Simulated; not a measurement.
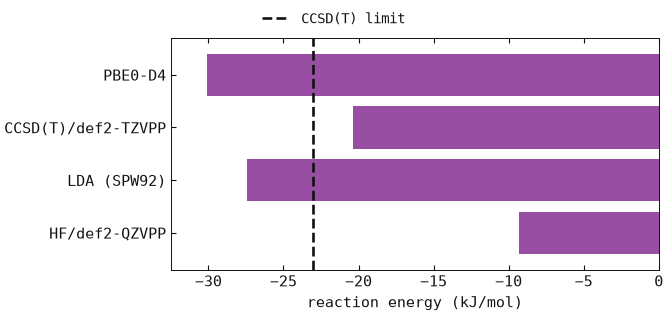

Electronic reaction energy of SnH₂O₂ ([OH][Sn][OH]) [singlet] + CH₄S (CS) → CH₄OSSn (C[S][Sn][OH]) [singlet] + H₂O (O) (SMILES in brackets) at several levels (functionals in def2-TZVPP unless a basis is named), isolated molecules at PBE0-D4 triple-zeta geometries, minima by their frequencies, no zero-point or thermal terms. The line is frozen-core CCSD(T) at the basis limit (MP2 extrapolated from triple and quadruple zeta, plus CCSD(T) less MP2 in a smaller set). The distance of CCSD(T)/def2-TZVPP to the limit includes basis error. Core potentials past Kr.

Q: What range do the values span, the line included?

A: From −30.1 kJ/mol (PBE0-D4) to −9.3 kJ/mol (HF/def2-QZVPP).

Q: Give the values.

A:
| level | kJ/mol | less CCSD(T) limit |
| --- | --- | --- |
| PBE0-D4 | −30.1 | −7.0 |
| CCSD(T)/def2-TZVPP | −20.4 | 2.7 |
| LDA (SPW92) | −27.4 | −4.4 |
| HF/def2-QZVPP | −9.3 | 13.8 |
| CCSD(T) limit | −23.1 | 0.0 |

Note: outer-core shells are correlated without core-valence functions, which makes the correlated values less sure; spin-orbit coupling is left out, and with Sn it can shift these values; one conformer of each flexible molecule.
